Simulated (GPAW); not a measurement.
# The basis that the transmission of a Si chain with a Li atom on top of one atom needs, part 2 of 2

Wanted: the zero-bias transmission of a Si chain with a Li atom on top of one atom on a ladder of levels, with run times.

GPAW 26.7.0; GPAW LCAO, PAW setups; Landauer transmission from Green's functions with principal layers (ASE), zero bias.

So far, transmission at the Fermi level (one spin): step 2 (double-zeta polarised basis, PBE, GPAW) 2.97; step 3 (basis szp(dzp), PBE, GPAW) 2.98; step 4 (basis sz(dzp), PBE, GPAW) 2.97; step 5 (RPBE) 2.97.

## Step 8: Temperature 1000, density threshold 0.001, k-points along the lead 40

Temperature enters only through the Fermi window. The Hamiltonian is taken from the last density. The density threshold is one of the tests that end the cycle; the energy must settle too, so a loose value may not be the test that decides. The lead's own mesh along the current sets its density and potential; where the lead is aligned to the junction's end layer, a rigid shift drops out.

This step: GPAW LCAO, PAW setups; Landauer transmission from Green's functions with principal layers (ASE), zero bias (GPAW 26.7.0).

Contents of run.py:

```python
import json
import numpy as np
from ase import Atoms
from ase.transport.calculators import TransportCalculator
from gpaw import GPAW, FermiDirac
from gpaw.lcao.tools import get_lcao_hamiltonian
from scipy.linalg import eigh

# The junction with lead layers at both ends, along the third cell vector
device = Atoms(
    ['Si', 'Si', 'Si', 'Si', 'Si', 'Si', 'Li', 'Si', 'Si', 'Si', 'Si', 'Si'],
    positions=[
        [4.50000, 4.50000, 1.10000],
        [4.50000, 4.50000, 3.30000],
        [4.50000, 4.50000, 5.50000],
        [4.50000, 4.50000, 7.70000],
        [4.50000, 4.50000, 9.90000],
        [4.50000, 4.50000, 12.10000],
        [6.89220, 4.50000, 12.10000],
        [4.50000, 4.50000, 14.30000],
        [4.50000, 4.50000, 16.50000],
        [4.50000, 4.50000, 18.70000],
        [4.50000, 4.50000, 20.90000],
        [4.50000, 4.50000, 23.10000]],
    cell=[[9.0, 0.0, 0.0], [0.0, 9.0, 0.0], [0.0, 0.0, 24.2]],
    pbc=True)

# One principal layer of the lead: the first 3 atoms of the device
lead = Atoms(
    ['Si', 'Si', 'Si'],
    positions=[
        [4.50000, 4.50000, 1.10000],
        [4.50000, 4.50000, 3.30000],
        [4.50000, 4.50000, 5.50000]],
    cell=[[9.0, 0.0, 0.0], [0.0, 9.0, 0.0], [0.0, 0.0, 6.6]],
    pbc=True)

settings = dict(mode='lcao', basis='dzp', xc='PBE', h=0.2,
                occupations=FermiDirac(0.1), maxiter=250,
                mixer=dict(beta=0.1, nmaxold=8, weight=100.0),
                convergence=dict(density=0.001))
energies = np.arange(-2, 2 + 1e-9, 0.05)
eta = 0.0001
n1, n2 = 1, 1
# k and -k transmit alike, so half of the mesh across the current serves
mesh = [(i, j) for i in range(n1) for j in range(n2) if (i, j) <= (-i % n1, -j % n2)]
weights = np.array([1 if (i, j) == (-i % n1, -j % n2) else 2 for i, j in mesh]) / (n1 * n2)

# [... helper functions left out ...]
fermi_lead = ground_state(lead, (1, 1, 40), 'lead.txt')
fermi_device = ground_state(device, (1, 1, 3), 'device.txt')
# [... loop over the mesh left out, but for ...]
        # Shift the lead onto the potential of the device's first layer
        shift = ((H[:, 0, 0] - H0[:, 0, 0]) / S0[0, 0]).real.mean()
# [...]
kT = 8.617333e-5 * 1000
bias = [0.1, 0.2, 0.5, 1.0, 1.5, 2.0]
# [... integrals and printing left out ...]
```

Started as:

```
OMP_NUM_THREADS=1 OPENBLAS_NUM_THREADS=1 python run.py
```

The program printed:

```text
basis functions: device 148, principal layer 39
Fermi level: lead -3.9237 eV, device -3.5048 eV; lead shifted by -0.0279 eV
largest coupling past the next layer 5.05e-05 eV, largest misfit of the first layer 0.029 eV
  E-E_F (eV)   T (one spin)  [channel counts left out]
    -2.000    2.0935e-11
    -1.950    2.5055e-11
    -1.900    4.1488e-11
    -1.850    1.7436e-11
    -1.800    1.8115e-11
    -1.750    2.4535e-11
    -1.700    3.1631e-11
    -1.650    4.1510e-11
    -1.600    5.9079e-11
    -1.550    1.2537e-10
    -1.500    2.5141e-09
    -1.450    2.2767e-08
    -1.400    1.0750e-07
    -1.350    7.6976e-01
    -1.300    1.3890e+00
    -1.250    1.5983e+00
[...]
1.650    2.9736e+00
     1.700    2.9736e+00
     1.750    2.9736e+00
     1.800    2.9735e+00
     1.850    2.9735e+00
     1.900    2.9734e+00
     1.950    2.9734e+00
     2.000    2.9733e+00
conductance at 1000 K: 2.9693 G0 a cell; thermopower -0.2344 uV/K
current from the zero-bias T(E) at 0.1 V: 23.006 uA
current from the zero-bias T(E) at 0.2 V: 46.01 uA
current from the zero-bias T(E) at 0.5 V: 114.99 uA
current from the zero-bias T(E) at 1.0 V: 229.64 uA
current from the zero-bias T(E) at 1.5 V: 342.8 uA
current from the zero-bias T(E) at 2.0 V: 447.75 uA
```

Elapsed: 23 s, on 1 thread of Arm Neoverse V2, shared host; peak memory 0.81 GiB.

Numbers from this step:

```yaml
largest_coupling_past_the_next_principal_layer: 5.05e-5 eV
largest_misfit_of_the_first_principal_layer: 0.02937 eV
shift_that_aligns_the_lead: -0.02785 eV
transmission_at_the_fermi_level_one_spin: 2.971
```

One spin. The transmission, zone mean by energy, zero at the Fermi level:

```tsv
energy (eV)	transmission, zone mean
-2.000	2.1e-11
-1.800	1.8e-11
-1.600	5.9e-11
-1.400	1.1e-7
-1.200	1.70
-1.050	1.81
-1.000	1.01
-0.800	2.86
-0.600	2.92
-0.400	2.95
-0.200	2.96
0.000	2.97
0.200	2.97
0.400	2.97
0.600	2.97
0.800	2.97
1.000	2.97
1.200	2.97
1.400	2.97
1.600	2.97
1.800	2.97
2.000	2.97
```

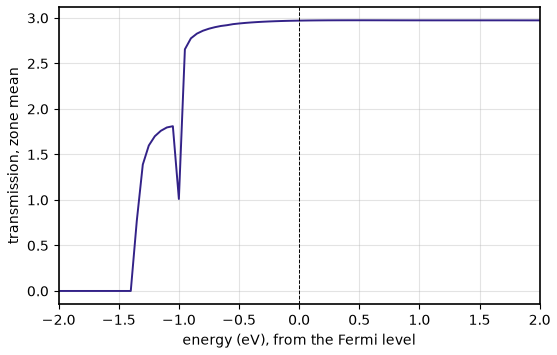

Transmission, zone mean, plotted against energy.

Not self-consistent under bias; the bias window is split evenly. The current through one cell, from the zero-bias transmission by bias:

```tsv
bias (V)	current through one cell, from the zero-bias transmission (μA)
0.100	23.0
0.200	46.0
0.500	115
1.000	230
1.500	343
2.000	448
```

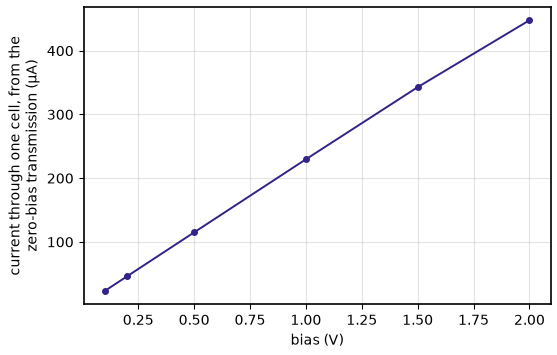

Current through one cell, from the zero-bias transmission, plotted against bias.

The transmission of the three most open eigenchannels by energy, zero at the Fermi level:

```tsv
energy (eV)	channel 1	channel 2	channel 3
-1.5000	2.3e-9	9.3e-11	6.8e-11
-1.2500	0.840	0.758	1.3e-9
-1.0000	0.963	0.0284	0.0195
-0.7500	0.997	0.984	0.901
-0.5000	0.999	0.992	0.948
-0.2500	0.999	0.996	0.967
0.0000	0.998	0.997	0.975
0.2500	0.997	0.997	0.979
0.5000	0.998	0.996	0.981
0.7500	0.997	0.995	0.982
1.0000	0.997	0.994	0.982
1.2500	0.998	0.993	0.983
1.5000	0.998	0.992	0.984
1.7500	0.998	0.991	0.985
2.0000	0.998	0.991	0.985
```

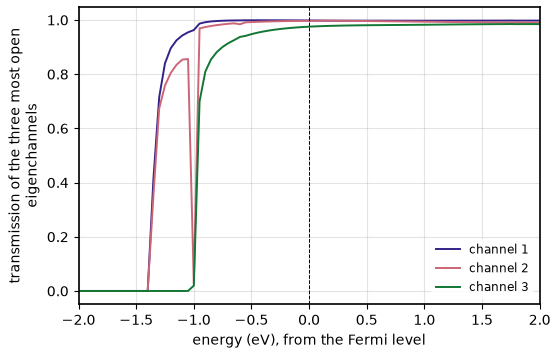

Transmission of the three most open eigenchannels against energy.

With these changes, and at 1000 K in place of 500 K, the conductance is 2.97 G₀ against 2.97 in the dzp run; T at the Fermi level, which temperature doesn't enter, is 2.97 against 2.97.

## Step 9: Another change of settings

A last run, with other settings again.

run.py, as its differences from that of step 8:

```diff
@@ -34,3 +34,3 @@
         [4.50000, 4.50000, 5.50000]],
-    cell=[[9.0, 0.0, 0.0], [0.0, 9.0, 0.0], [0.0, 0.0, 6.6]],
+    cell=[[9.0, 0.0, 0.0], [0.0, 9.0, 0.0], [0.0, 0.0, 5.94]],
     pbc=True)
@@ -38,5 +38,5 @@
 settings = dict(mode='lcao', basis='dzp', xc='PBE', h=0.2,
-                occupations=FermiDirac(0.1), maxiter=250,
+                occupations=FermiDirac(0.1), maxiter=60,
                 mixer=dict(beta=0.1, nmaxold=8, weight=100.0),
-                convergence=dict(density=0.001))
+                convergence=dict(density=0.0001))
 energies = np.arange(-2, 2 + 1e-9, 0.05)
@@ -49,3 +49,3 @@
 # [... helper functions left out ...]
-fermi_lead = ground_state(lead, (1, 1, 40), 'lead.txt')
+fermi_lead = ground_state(lead, (1, 1, 17), 'lead.txt')
 fermi_device = ground_state(device, (1, 1, 3), 'device.txt')
@@ -55,3 +55,3 @@
 # [...]
-kT = 8.617333e-5 * 1000
+kT = 8.617333e-5 * 500
 bias = [0.1, 0.2, 0.5, 1.0, 1.5, 2.0]
```

The program printed:

```text
basis functions: device 148, principal layer 39
Fermi level: lead -3.6309 eV, device -3.5040 eV; lead shifted by 1.3699 eV
largest coupling past the next layer 4.99e-03 eV, largest misfit of the first layer 1.599 eV
  E-E_F (eV)   T (one spin)  [channel counts left out]
    -2.000    1.3653e-07
    -1.950    1.7618e-07
    -1.900   -4.4501e-08
    -1.850    7.6007e-06
    -1.800    6.3847e-06
    -1.750    1.2564e-05
    -1.700    3.7528e-05
    -1.650    2.3157e-04
    -1.600    8.3342e-02
    -1.550    1.2202e+02
    -1.500    5.7984e-05
    -1.450    1.2085e-06
    -1.400   -1.5599e-07
    -1.350    3.1606e-05
    -1.300    4.9282e-06
    -1.250    5.3472e-06
[...]
1.650    1.8878e+00
     1.700    1.8795e+00
     1.750    1.5876e+00
     1.800    1.9899e+00
     1.850    2.1217e+00
     1.900    2.1529e+00
     1.950    2.1640e+00
     2.000    2.1774e+00
conductance at 500 K: 0.00081531 G0 a cell; thermopower 289.1 uV/K
current from the zero-bias T(E) at 0.1 V: 0.0074501 uA
current from the zero-bias T(E) at 0.2 V: 0.021583 uA
current from the zero-bias T(E) at 0.5 V: 0.081962 uA
current from the zero-bias T(E) at 1.0 V: 0.2143 uA
current from the zero-bias T(E) at 1.5 V: 13.541 uA
current from the zero-bias T(E) at 2.0 V: 55.36 uA
```

Wall time 25 s (1 thread); peak memory 0.8 GiB.

The run finished. A setting was moved off its sound value on purpose, so it serves as a test and not as the result.

The fault put into the input: a lead period that doesn't match its atoms (period = 5.94).

The two runs compared:

```tsv
quantity	this run	sound run	difference
conductance (G₀)	8.153e-4	2.9704	-2.97
largest coupling past the next principal layer (eV)	0.0049858	5.055e-5	0.00494
largest misfit of the first principal layer (eV)	1.5985	0.030759	1.57
shift that aligns the lead (eV)	1.3699	-0.022822	1.39
transmission at the Fermi level (one spin)	1.442e-5	2.9707	-2.97
```

One result that differs is the transmission at the Fermi level (one spin), 1.4e-5 against 2.97.

## Step 10: What came out

| Property | Result |
| --- | --- |
| conductance | 2.97 G₀ |
| transmission at the Fermi level, mean of the spins | 2.97 |
| thermopower | about 0 (under 1.5 μV/K) |

**Reading.** In the dzp basis the junction conducts 2.97 G₀ at 500 K, with T = 2.97 a spin at the Fermi level; the sz basis reaches that conductance within 10 %. At the Fermi level the three most open eigenchannels pass 1.00, 1.00 and 0.98. Measured against the first run (dzp), the nearest curve is that of dzp-RPBE (r.m.s. 0.12) and the farthest that of sz (0.38). Over the compared runs wall time goes from 16 s (sz) to 26 s (dzp), on a shared host. The geometry was built from estimated bond lengths and not relaxed, so the numbers describe this model structure. The run had no spin polarisation, so a magnetic state, which chains and small molecules with open shells often have, wasn't tested. An evenly spaced straight chain is an idealisation: free chains tend to dimerise, zigzag or, where a band edge lies near the Fermi level, turn magnetic. The currents use the zero-bias T(E) throughout, which holds only while the bias is small against the distance to the nearest feature.

[Logs are printed without paths, hosts, clocks, repeated set-up lines and the standing remarks that a program may print on its own settings, such as how far it seeks lower states.]

[Hosts, paths, dates, database ids (printed as entryN), source tags and the programs' standing remarks are cut or masked in the printed files.]
